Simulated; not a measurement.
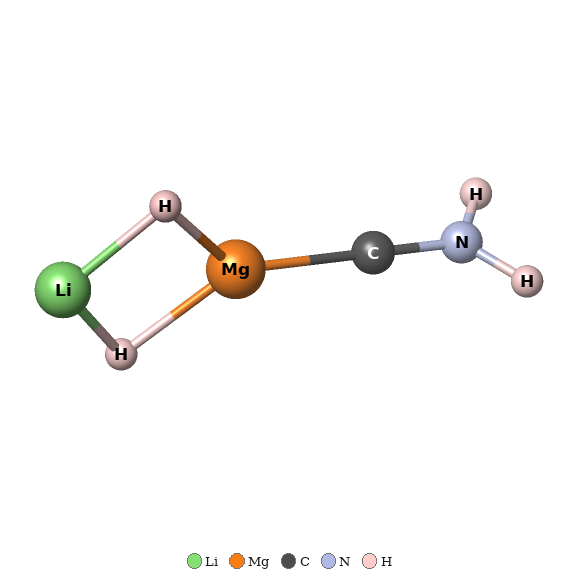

Computed geometry: PBE0-D4/def2-TZVP optimisation. No frequency run is at hand to confirm it as a minimum. Method: RKS r2SCAN-D4/def2-TZVPP.

What does the calculation give?

The species is CH₄LiMgN.
- dispersion correction: −3.0 kJ/mol

Run time: the r2SCAN-D4/def2-TZVPP run behind this (8 atoms in its input) needed 6.5 s on 2 threads of Arm Neoverse N1. The host was shared with other jobs. The program was a development build.
